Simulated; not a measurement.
# LiSe6: a trial structure relaxed, part 3 of 3

Aim: relax a trial structure of LiSe6 and see where it ends.

DFT PBE, scalar-relativistic, plane waves, PAW.

## Step 4: Final relaxation

The end of the coarse run is made exact in the group found at a tolerance of 0.06 Å and reduced to its primitive cell.

Contents of input.yaml:

```yaml
crystal:
  lattice:
    - [-3.6683713564, 3.6683713564, 3.6683713564]
    - [3.6683713564, -3.6683713564, 3.6683713564]
    - [3.6683713564, 3.6683713564, -3.6683713564]
  atoms:
    - { symbol: Li, position: [0.0, 0.0, 0.0] }
    - { symbol: Se, position: [0.0, 0.6519914861, 0.6519914861] }
    - { symbol: Se, position: [0.0, 0.3480085139, 0.3480085139] }
    - { symbol: Se, position: [0.6519914861, 0.0, 0.6519914861] }
    - { symbol: Se, position: [0.3480085139, 0.0, 0.3480085139] }
    - { symbol: Se, position: [0.6519914861, 0.6519914861, 0.0] }
    - { symbol: Se, position: [0.3480085139, 0.3480085139, 0.0] }
basis:
  ecutwfc: 420
kpoints:
  mp_grid: { grid: [8, 8, 8] }
hamiltonian:
  xc: pbe
scf:
  occupations: { method: gaussian, width: 0.1 }
output:
  forces: true
  stress: true
  eigenvalues: true
  write_density: true
  write_potential: true
  elf: true
  volumetric_format: npy
relax:
  adjacent_minimum: "off"
  f_tol: 0.01
  max_steps: 80
  cell: { stress_tol: 0.05 }
```

Launch:

```console
> dft run input.yaml --threads 1 --pin off --max-ram 2048MiB --backend cpu --events-out ev --progress --plain --runs-dir out
```

Standard output:

```text
Warning: RAYON_NUM_THREADS=1 ignored (pool sized by the plan → 1); use --threads N
Engine: dft, aarch64-unknown-linux-gnu
Pseudopotentials: kind: paw
Pseudopotential: Li, paw, valence charge 3, recommended cutoff 420 eV (normal), Li.paw
Pseudopotential: Se, paw, valence charge 16, recommended cutoff 420 eV (normal), Se.paw
Functional definition: PBE
  parameter kappa = 0.804
  parameter beta = 0.06672455060314922
  exchange = pbe_x(kappa = kappa, mu = beta*pi^2/3)
  correlation = pbe_c(beta = beta)
Crystal: 7 atoms, lattice volume = 197.460 Å³
Basis set: ecut = 420 eV, 3925 PW (Γ), exchange–correlation on 90×90×90 points (8 copies of the dense FFT grid, shifted against one another)
Bands: 60, of which v1, the nominal top of the filled ones, is band 50 counted from 1 (49 counted from 0)
Symmetry: 48 space group operations
Space group: Im-3m (ITA 229), of the structure as read, at distance tolerance 5.8e-5 Å
k-points: 29 of 512
Non-local potential: Li, projectors of the file, l = 0: 3, l = 1: 2, l = 2: 1
Non-local potential: Se, projectors of the file, l = 0: 2, l = 1: 2, l = 2: 3, l = 3: 1
PAW form: soft (Blöchl's): semilocal exchange-correlation on the pseudo side does not see the compensation charge
PAW one-centre angular grid: Li, 110 points (default); XC on 64 Gauss nodes
PAW one-centre angular grid: Se, 590 points (default); XC on 64 Gauss nodes
Initial density: superposition of atomic densities (neutral atoms: chi_scale 0, normalization atom), corrected by the library's trained network
Initial wavefunctions: pseudopotential atomic-orbital guess
Functional: x = pbe(κ = 0.804, μ = 0.2195149727645171), c = pbe(β = 0.06672455060314922)
SCF iter   1: F=—  HF=-33016.924608 eV  |F-HF|=—  |Δ(HF+E_count)|=         —  Δρ=1.45e-3  dr2=5.82e-3  ethr=1.77e-3  ⟨swp⟩=7.1  Hψ=6661  notcnv=0  defer=10
preconditioner: auto → LDOS  [metal: Δε(μ)=0.013 eV  Ē_g=9.877 eV  σ=0.100 eV  W_gap=0.07  n_scr=54 (ndim 8)  ℏωp=16.1 eV  f_vac=0.071  D(μ)=10.15/eV (n_scr^D=86)  β→1.0]
SCF iter   2: F=—  HF=-33016.926319 eV  |F-HF|=—  |Δ(HF+E_count)|=   1.71e-3  Δρ=6.33e-4  dr2=1.14e-3  ethr=5.88e-6  ⟨swp⟩=2.0  Hψ=3475  notcnv=0  defer=40
SCF iter   3: F=—  HF=-33016.926422 eV  |F-HF|=—  |Δ(HF+E_count)|=   1.02e-4  Δρ=2.55e-4  dr2=1.82e-4  ethr=1.15e-6  ⟨swp⟩=2.0  Hψ=3068  notcnv=0  defer=40
SCF iter   4: F=—  HF=-33016.926341 eV  |F-HF|=—  |Δ(HF+E_count)|=   8.03e-5  Δρ=8.63e-5  dr2=3.15e-5  ethr=1.84e-7  ⟨swp⟩=2.0  Hψ=3067  notcnv=0  defer=40
SCF iter   5: F=—  HF=-33016.926388 eV  |F-HF|=—  |Δ(HF+E_count)|=   4.72e-5  Δρ=2.45e-5  dr2=1.76e-6  ethr=3.18e-8  ⟨swp⟩=3.0  Hψ=3316  notcnv=0  defer=40
SCF iter   6: F=—  HF=-33016.926390 eV  |F-HF|=—  |Δ(HF+E_count)|=   1.56e-6  Δρ=9.16e-6  dr2=2.48e-7  ethr=1.78e-9  ⟨swp⟩=3.0  Hψ=3295  notcnv=0  defer=40
SCF iter   7: F=-33016.926390 eV  HF=-33016.926390 eV  |F-HF|=3.91e-9  |Δ(HF+E_count)|=   1.06e-7  Δρ=2.31e-6  dr2=6.97e-9  ethr=1.01e-10  ⟨swp⟩=13.6  Hψ=13727  notcnv=0
SCF 1 converged in 7 iterations: F = -33016.926390 eV  dr2 = 6.97e-9
  Residual-converged pass: ⟨swp⟩=1.0  Hψ=1856  notcnv=0  max |occ|·‖R‖ = 7.0e-9 eV (tolerance 1.0e-8 eV)  dr2=6.97e-9  dr2_onsite=6.31e-9  max |Δocc| = 5.3e-11
relax step   1: F+E_penalty+E_count = -33016.92639008 eV  Δ(F+E_penalty+E_count) = +0.000e0 eV  max|allowed force component| = 3.606e-2 eV/Å  Δτ_max = 0.0000 Å  P = -0.010 GPa  Ω = 197.460 Å³  (7 SCF iters, dr2 threshold 1.00e-7 eV, accepted)
Crystal: 7 atoms, lattice volume = 197.890 Å³
Initial density: handed on by an earlier stage of this run
Initial wavefunctions: those handed on with the density
iter 1 solved again at ethr=9.37e-8 eV; its pass at ethr=3.10e-3 eV (dr2=9.28e-5 eV) is discarded
SCF iter   1: F=—  HF=-33016.926558 eV  |F-HF|=—  |Δ(HF+E_count)|=         —  Δρ=1.44e-4  dr2=1.02e-4  ethr=9.37e-8  ⟨swp⟩=2.0  Hψ=7181  notcnv=0
preconditioner: auto → LDOS  [metal: Δε(μ)=0.013 eV  Ē_g=9.877 eV  σ=0.100 eV  W_gap=0.07  n_scr=54 (ndim 8)  ℏωp=16.1 eV  f_vac=0.061  D(μ)=10.17/eV (n_scr^D=86)  β→1.0]
SCF iter   2: F=—  HF=-33016.926540 eV  |F-HF|=—  |Δ(HF+E_count)|=   1.76e-5  Δρ=1.13e-4  dr2=4.70e-5  ethr=9.37e-8  ⟨swp⟩=3.0  Hψ=3410  notcnv=0
SCF iter   3: F=—  HF=-33016.926580 eV  |F-HF|=—  |Δ(HF+E_count)|=   4.03e-5  Δρ=2.04e-5  dr2=2.25e-6  ethr=4.74e-8  ⟨swp⟩=2.0  Hψ=2250  notcnv=0
SCF iter   4: F=—  HF=-33016.926580 eV  |F-HF|=—  |Δ(HF+E_count)|=   2.24e-7  Δρ=4.74e-6  dr2=9.77e-8  ethr=2.27e-9  ⟨swp⟩=2.0  Hψ=2110  notcnv=0
SCF iter   5: F=-33016.926580 eV  HF=-33016.926580 eV  |F-HF|=5.60e-10  |Δ(HF+E_count)|=   2.47e-8  Δρ=7.26e-7  dr2=1.48e-9  ethr=8.21e-11  ⟨swp⟩=8.0  Hψ=9971  notcnv=0
SCF 2 converged in 5 iterations: F = -33016.926580 eV  dr2 = 1.48e-9
relax step   2: F+E_penalty+E_count = -33016.92658011 eV  Δ(F+E_penalty+E_count) = -1.900e-4 eV  max|allowed force component| = 7.395e-3 eV/Å  Δτ_max = 0.0017 Å  P = -0.003 GPa  Ω = 197.890 Å³  energy of the carried Pulay correction = -1.798e-5 eV  (5 SCF iters, dr2 threshold 8.13e-8 eV, accepted)
Initial wavefunctions: pseudopotential atomic-orbital guess (no wavefunctions were taken with the density)
iter 1 solved again at ethr=7.68e-8 eV; its pass at ethr=3.10e-3 eV (dr2=7.60e-5 eV) is discarded
SCF iter   1: F=—  HF=-33016.916796 eV  |F-HF|=—  |Δ(HF+E_count)|=         —  Δρ=3.97e-4  dr2=8.23e-6  ethr=7.68e-8  ⟨swp⟩=3.0  Hψ=10376  notcnv=0
SCF iter   2: F=—  HF=-33016.926592 eV  |F-HF|=—  |Δ(HF+E_count)|=   9.80e-3  Δρ=1.44e-5  dr2=8.18e-7  ethr=8.31e-9  ⟨swp⟩=2.6  Hψ=2335  notcnv=0
SCF iter   3: F=—  HF=-33016.926593 eV  |F-HF|=—  |Δ(HF+E_count)|=   8.58e-7  Δρ=7.21e-6  dr2=1.56e-7  ethr=8.27e-10  ⟨swp⟩=3.0  Hψ=3385  notcnv=0
SCF iter   4: F=—  HF=-33016.926593 eV  |F-HF|=—  |Δ(HF+E_count)|=   4.18e-7  Δρ=4.43e-6  dr2=9.14e-8  ethr=1.58e-10  ⟨swp⟩=2.0  Hψ=3187  notcnv=0
SCF iter   5: F=—  HF=-33016.926593 eV  |F-HF|=—  |Δ(HF+E_count)|=   1.56e-8  Δρ=9.30e-7  dr2=2.07e-9  ethr=9.23e-11  ⟨swp⟩=3.0  Hψ=3412  notcnv=0
SCF iter   6: F=—  HF=-33016.926593 eV  |F-HF|=—  |Δ(HF+E_count)|=   7.14e-9  Δρ=2.56e-7  dr2=1.54e-10  ethr=2.09e-12  ⟨swp⟩=3.0  Hψ=3415  notcnv=0
SCF iter   7: F=-33016.926593 eV  HF=-33016.926593 eV  |F-HF|=8.73e-11  |Δ(HF+E_count)|=  4.22e-10  Δρ=8.66e-8  dr2=1.54e-11  ethr=1.00e-12  ⟨swp⟩=7.2  Hψ=8342  notcnv=0
SCF 3 converged in 7 iterations: F = -33016.926593 eV  dr2 = 1.54e-11
relax step   3: F+E_penalty+E_count = -33016.92659311 eV  Δ(F+E_penalty+E_count) = -1.300e-5 eV  max|allowed force component| = 7.389e-3 eV/Å  Δτ_max = 0.0000 Å  P = -0.003 GPa  Ω = 197.890 Å³  stress off target by 2.99e-3 GPa  SCF on the basis re-selected at this cell (its energy is not comparable with the rows above)  (7 SCF iters)
basis re-selected at this cell: Δ(F+E_penalty+E_count) = -1.300e-5 eV, ΔP = -0.000 GPa vs the last step (what re-selecting the basis moved, of the pressure what is left beyond the Pulay correction that the steps carried, after the strain that the cell walked since its last selection, with what the two solves' SCF thresholds leave and, on support functions, any second-order correction that the steps lacked; it is no measure of the basis error at this ecutwfc). This SCF's stress stands 2.99e-3 GPa from its target on what of the cell is left free (relax.cell.stress_tol is 5.00e-2 GPa) and its largest allowed force component is 7.39e-3 eV/Å (relax.f_tol is 1.00e-2 eV/Å): within both
SCF converged after 7 iterations
Free energy (F): -33016.926593 eV
Harris-Foulkes:  -33016.926593 eV  (|F-HF|=8.73e-11)
Internal energy: -33016.875768 eV  (E = F + TS)
E sigma→0 (E₀):  -33016.901180 eV
Entropy (-TS):   -0.050826 eV (-7.261 meV/atom)
Fermi energy:    5.079816 eV
--- Per-component energies (eV) ---
  E_band       = -2687.831410
  E_kinetic    = 722.719585
  E_local      = -16313.714977  (includes V_loc(G=0)·N_el)
  E_nonlocal   = -3601.931822
  E_hartree    = 7902.056798
  E_xc         = -628.437204
  E_vxc        = -592.568806  (∫ρ·V_xc dr)
  E_paw        = -11492.571299  (= ΣΔE_a)
  E_vpaw       = 1293.554112  (= ΣTr[D̂ρ^β])
  E_aug_tail   = -0.003457  (compensation charges beyond the density's cutoff)
  E_ewald      = -9604.993392
  E_smearing   = -0.050826  (= −TS)
  E_closure    = -0.000000  (closes the sum)
  Σ components = -33016.926593   (vs F -33016.926593, Δ=0.00e0)
--- Forces (eV/Å), atoms counted from 1 ---
  atom   1  Li    -0.00000000    -0.00000000     0.00000000
  atom   2  Se    -0.00738891     0.00000000     0.00000000
  atom   3  Se     0.00738891    -0.00000000     0.00000000
  atom   4  Se    -0.00000000    -0.00738891     0.00000000
  atom   5  Se     0.00000000     0.00738891     0.00000000
  atom   6  Se    -0.00000000    -0.00000000    -0.00738891
  atom   7  Se    -0.00000000    -0.00000000     0.00738891
  max |Σ_I F_I| component: 3.47e-18 eV/Å
--- Stress (GPa, compression-positive) ---
       -0.002986       0.000000       0.000000
        0.000000      -0.002986       0.000000
        0.000000      -0.000000      -0.002986
  P = ⅓ Tr σ = -0.0030 GPa (-0.030 kbar)
--- Band table (eV; the first three rows and the last of 29) ---
  k-point 0: bands = ["-43.0674", "-43.0660", "-43.0660", "-42.9546", "-42.9546", "-42.9546", "-42.9546", "-42.9546", "-42.9546", "-42.9227", "-42.9227", "-42.9227", "-42.9095", "-42.9095", "-42.9095", "-42.9086", "-42.9086", "-42.9086", "-42.7991", "-42.7991", "-42.7988", "-42.7988", "-42.7988", "-42.7984", "-42.7943", "-42.7943", "-42.7943", "-42.7943", "-42.7943", "-42.7943", "-42.0302", "-9.8503", "-9.1649", "-9.1649", "-6.0112", "-6.0112", "-6.0112", "-0.8438", "1.4657", "1.4657", "1.5884", "1.5884", "1.5884", "3.1418", "3.1418", "3.1418", "3.4438", "3.4438", "3.4438", "6.1153", "6.1153", "6.1153", "6.9723", "6.9723", "6.9723", "9.3046", "12.5551", "12.5551", "12.8326", "13.6408"]
  k-point 1: bands = ["-43.0673", "-43.0660", "-43.0660", "-42.9546", "-42.9546", "-42.9546", "-42.9546", "-42.9546", "-42.9545", "-42.9228", "-42.9227", "-42.9227", "-42.9094", "-42.9094", "-42.9094", "-42.9087", "-42.9087", "-42.9087", "-42.7990", "-42.7990", "-42.7988", "-42.7988", "-42.7988", "-42.7984", "-42.7943", "-42.7943", "-42.7943", "-42.7943", "-42.7943", "-42.7943", "-42.0302", "-9.8212", "-9.1846", "-9.1820", "-6.0610", "-6.0140", "-5.9585", "-0.7339", "1.2298", "1.3774", "1.5112", "1.5597", "1.6649", "3.0734", "3.1695", "3.2352", "3.5111", "3.6122", "3.6429", "5.9061", "5.9195", "6.0536", "6.8816", "7.0721", "7.2630", "9.5217", "12.4083", "12.5105", "12.7578", "13.2417"]
  k-point 2: bands = ["-43.0670", "-43.0661", "-43.0661", "-42.9548", "-42.9546", "-42.9546", "-42.9546", "-42.9545", "-42.9544", "-42.9231", "-42.9227", "-42.9226", "-42.9094", "-42.9093", "-42.9093", "-42.9088", "-42.9088", "-42.9087", "-42.7990", "-42.7990", "-42.7989", "-42.7988", "-42.7988", "-42.7985", "-42.7943", "-42.7943", "-42.7943", "-42.7943", "-42.7942", "-42.7942", "-42.0302", "-9.7397", "-9.2433", "-9.2218", "-6.1772", "-6.0206", "-5.8290", "-0.4435", "0.7718", "1.1389", "1.3569", "1.5507", "1.8852", "2.8694", "3.2403", "3.2873", "3.6982", "4.0289", "4.1324", "5.5217", "5.5510", "5.8626", "6.6796", "7.2047", "7.9064", "10.0866", "12.0466", "12.5119", "12.6318", "12.6586"]
  k-point 28: bands = ["-43.0673", "-43.0661", "-43.0661", "-42.9547", "-42.9547", "-42.9547", "-42.9544", "-42.9544", "-42.9544", "-42.9227", "-42.9227", "-42.9227", "-42.9095", "-42.9095", "-42.9095", "-42.9086", "-42.9086", "-42.9086", "-42.7989", "-42.7989", "-42.7988", "-42.7988", "-42.7988", "-42.7988", "-42.7945", "-42.7943", "-42.7943", "-42.7943", "-42.7941", "-42.7941", "-42.0302", "-9.4147", "-9.4147", "-9.3632", "-6.0546", "-6.0546", "-6.0546", "-0.7867", "1.3221", "1.3221", "1.3221", "1.4854", "1.4854", "3.6250", "3.6250", "3.6250", "3.9883", "3.9883", "3.9883", "5.8362", "5.8362", "5.8362", "6.6587", "6.6587", "6.6587", "10.9233", "10.9233", "11.4094", "12.4308", "12.8323"]
--- Relaxed structure (2 steps of the walk, 2 accepted, 1 SCFs on fresh bases) ---
  F+E_penalty+E_count = -33016.92659311 eV   max|allowed force component| = 7.389e-3 eV/Å   (the final SCF, on the basis selected at the relaxed cell)
  cell:  # Å, volume = 197.8900 Å³
    - [-3.671029891970515, 3.671029891970515, 3.671029891970515]
    - [3.671029891970515, -3.671029891970515, 3.671029891970515]
    - [3.671029891970515, 3.671029891970515, -3.671029891970515]
  atoms:
    - { symbol: Li, position: [2.1817175151261656e-35, 1.266660402610794e-20, 4.222201342035977e-21] }
    - { symbol: Se, position: [1.3090305090756994e-34, 0.6517558369797611, 0.6517558369797611] }
    - { symbol: Se, position: [1.2488451983135982e-34, 0.3482441630202388, 0.3482441630202388] }
    - { symbol: Se, position: [0.6517558369797611, 1.2666604026108053e-20, 0.6517558369797611] }
    - { symbol: Se, position: [0.3482441630202388, 1.2666604026108094e-20, 0.3482441630202388] }
    - { symbol: Se, position: [0.6517558369797611, 0.6517558369797611, 4.222201342035996e-21] }
    - { symbol: Se, position: [0.3482441630202388, 0.3482441630202388, 4.2222013420359885e-21] }
```

Wall time 67 s (1 thread of Arm Neoverse V1, shared host); peak memory 0.6 GiB.

The steps of the relaxation:

| step | energy from step 1 (eV/cell) | largest force component (eV/Å) | pressure (GPa) | volume (Å³) |
| --- | --- | --- | --- | --- |
| 1 | 0.0000 | 0.0361 | -0.01 | 197.46 |
| 2 | -0.0002 | 0.0074 | 0.00 | 197.89 |
| 3 | -0.0002 | 0.0074 | 0.00 | 197.89 |

Step 1 is the start. Step 3 repeats the geometry before it on a plane-wave basis chosen anew for that cell, so its energy need not be comparable with the rows above.

Lengths and angles in the start's conventional setting:

|  | before | after | change |
| --- | --- | --- | --- |
| a (Å) | 7.337 | 7.342 | +0.1 % |
| b (Å) | 7.337 | 7.342 | +0.1 % |
| c (Å) | 7.337 | 7.342 | +0.1 % |
| volume (Å³/atom) | 28.21 | 28.27 | +0.2 % |
| shortest distance (Å) | 2.230 | 2.228 | -0.1 % |
| space group (0.01 Å) | Im-3m | Im-3m | same |

Forces and stress were held to the start's 48 operations: a distortion of lower symmetry was not tested.

Axes a, b and c in the maps are those of this run's conventional cell (a, b, c = 7.342, 7.342, 7.342 Å).

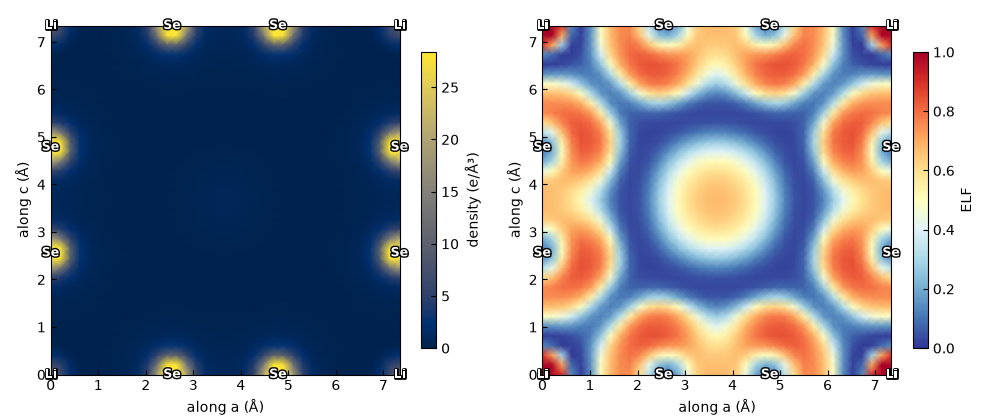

Density (left) and ELF (right) in a lattice plane of the grid's cell (edges 7.34 and 7.34 Å, at 0.000 of the third edge), which holds Li and Se. Only atoms in the plane are labelled; the density scale stops at 28.38 e/Å³. Both are smooth fields of the valence electrons: close to the nuclei they are not physical.

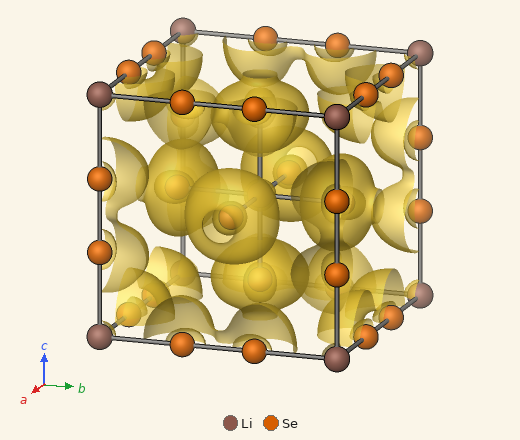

Surface of ELF = 0.62, drawn in one cell.

Maxima of ELF outside the ion cores: 0.84 beside Se, off the lines to its neighbours, 0.9 Å from Se; 0.68 on the Se–Se line, 1.1 Å from Se.

## Step 5: What came out

This closing draws on all 3 parts. Changes of volume or cell count from the first structure of part 1.

| quantity | value |
| --- | --- |
| symmetry at the end (tolerance 0.05 Å) | space group Im-3m (No. 229) |
| conventional cell | a = 7.342 Å, b = 7.342 Å, c = 7.342 Å, α = 90.00°, β = 90.00°, γ = 90.00° |
| volume | 28.27 Å³/atom |
| energy over the elements | +0.32 eV/atom |
| gap on the mesh | none (metal) |

**Reading.** The space group Im-3m (No. 229) is kept, and the volume per atom grows by 13.5 % from the first guess. With a positive formation energy it can't be a ground state. No finished test with a distortion of lower symmetry is shown, so the end may be a saddle point. Spin polarisation is off in the runs that give these values; a magnetic solution could lie lower.
